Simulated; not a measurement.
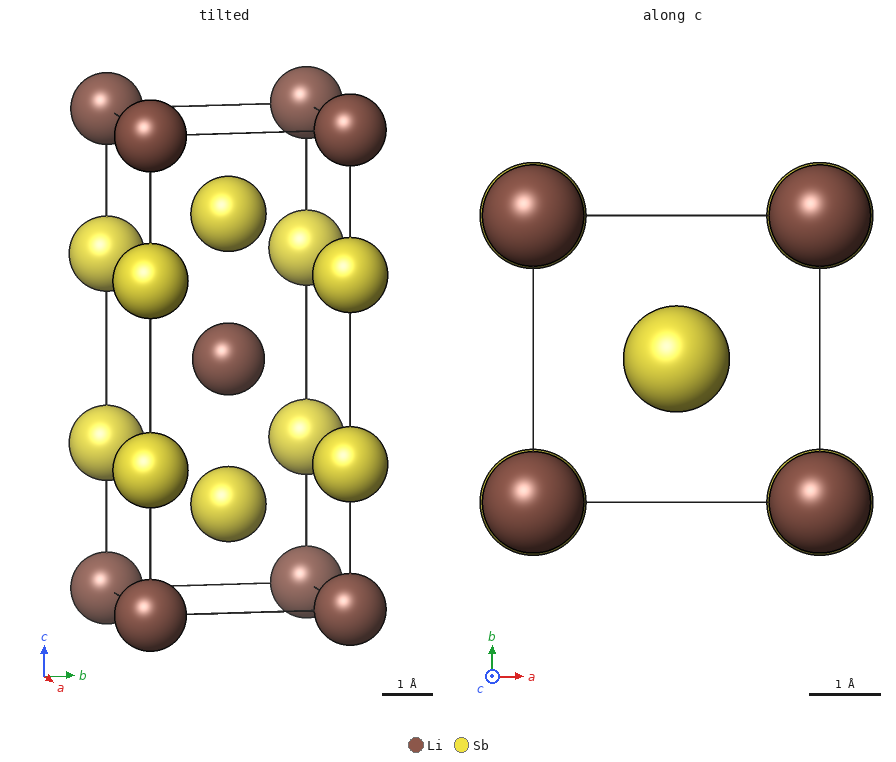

The structure above is drawn in spheres-only style and viewed slightly off an axis and along the c axis. Lines trace the edges of the conventional unit cell. Cell: a = 4.10 Å, b = 4.10 Å, c = 9.70 Å, α = 90.00°, β = 90.00°, γ = 90.00°.

Origin of the cell: a random cell made by a generator, so it need not be a real form of the compound. Earlier steps of the study may have refined or changed the cell and positions. A calculation with the program used it as input.

Q: Give a description of the structure.

A: Formula: LiSb2. It is body-centred tetragonal, space group I4/mmm (No. 139). Atoms per cell: 6 (2 Li, 4 Sb).

Run with an electronic-structure code, DFT PBE, scalar-relativistic, plane waves, PAW and these settings: plane waves up to 420 eV, k-points about 0.14 Å⁻¹ apart, Gaussian smearing of 0.1 eV, no spin polarisation.

Q: Is it conducting or gapped at this level?

A: A metal: bands cross the Fermi level.

Q: What does a Bader analysis give?

A: Li +0.87 e; Sb -0.44 e.

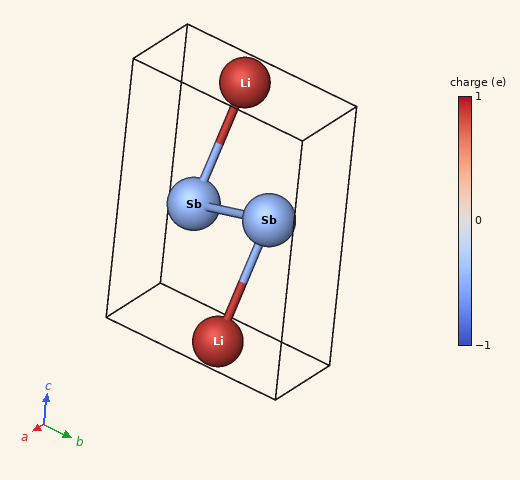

The atoms coloured by those charges. The run's cell of 3 atoms is drawn in a reduced setting, so axes and origin can differ from the first picture.

Q: Can this geometry be taken as optimised?

A: Yes. The largest force is 0.01 eV/Å. The pressure is 0.0 GPa, close to zero.

Cost: the PBE single point behind this (3 atoms in its input) took 2.2 min (wall time) on one thread of Arm Neoverse V1, with a peak memory of 1 GiB. The command was `dft run input.yaml --threads 1 --pin off --max-ram 2560MiB --backend cpu --events-out ev --progress --plain --runs-dir out`. The host was shared, and the program was a development build.
